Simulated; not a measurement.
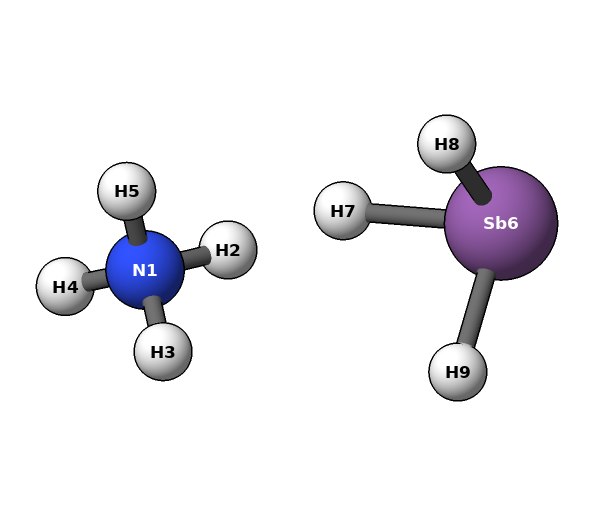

The questions are on Mulliken charges. State: charge +1, singlet. Computed geometry: PBE0-D4/def2-TZVP optimisation. Properties computed with RKS PBE0-D4/def2-TZVP, core potentials on Sb.

### Which atom carries the highest charge (most positive or least negative)?

H3, H4, H5 (0.34 e).

### And the lowest?

N1 (−0.35 e).

Give the Mulliken charges atom by atom.

```
atom  value (e)
  N1      −0.35
  H2       0.17
  H3       0.34
  H4       0.34
  H5       0.34
 Sb6       0.18
  H7      −0.02
  H8       0.00
  H9       0.00
```

Mulliken values depend strongly on the basis set and can even reverse the polarity of a bond.

Cost: the PBE0-D4/def2-TZVP vibrational analysis behind this (9 atoms in its input) took 42 s on 4 threads of Arm Neoverse V2. The host was shared, so the time is rough. The program was a development build.
